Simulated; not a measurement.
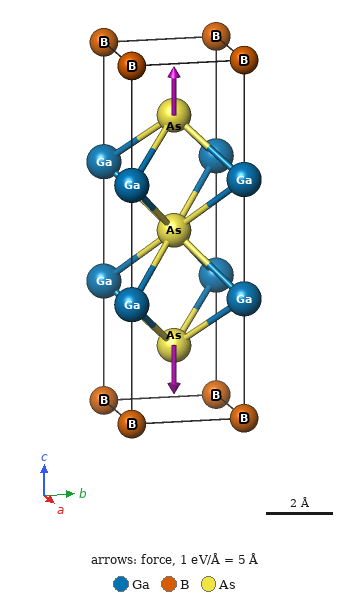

Starting geometry of crystalline Ga$_{2}$BAs$_{3}$ (a generated structure, set up in P4/mmm) (coarse preliminary run) with the computed forces as purple arrows. Style: ball-and-stick. Shown: the cell of the calculation, slightly off an axis.

The calculation used an electronic-structure code, DFT PBE, scalar-relativistic, plane waves, PAW. (plane-wave cutoff 420 eV; k-point mesh 6 × 6 × 2; occupations gaussian; smearing width 0.1 eV; no spin polarisation; cell and atoms relaxed; force threshold 0.04 eV/Å; at most 70 steps)

### Is this structure relaxed? If not, where do the atoms go?

It isn't relaxed: the largest force vector, on As atoms, is 0.31 eV/Å. The atoms end up moving mostly along the starting forces (cosine between the two patterns 0.99). The energy falls by 503 meV per atom in 9 accepted moves (10 points after the start). Largest force component: 0.31 eV/Å at the start, 0.013 eV/Å at the end. Pressure: −9.93 GPa at the start and −0.10 GPa at the end. The SCF was repeated once at an unchanged geometry on a basis and grid sized afresh for the cell, which shifted the energy by 0.8 meV per atom at most. The largest moves relative to the cell, 0.79 Å, are those of As atoms. By element the largest moves are As 0.79 Å, Ga 0.07 Å. B stays in place. The volume changes by −21.4 %, with a = b 3.539 → 3.132 Å (−11.5 %), c 11.205 → 11.250 Å (+0.4 %). Among the contacts that change: As–As 4.005 → 2.444 Å, As–B 3.205 → 2.529 Å, As–As 3.539 → 3.132 Å, As–Ga 3.044 → 3.416 Å. New near contacts form: As–As (4.01 → 2.44 Å). The space group stays P4/mmm (No. 123).

Run time: the PBE cell relaxation behind this (6 atoms in its input) took 2 min on one thread of Intel Xeon at 2.7 GHz, with a peak memory of 0.47 GiB. Command: `dft run input.yaml --threads 1 --pin off --max-ram 2560MiB --backend cpu --events-out ev --progress --plain --runs-dir out`. The host was shared with other jobs. The program was a development build.
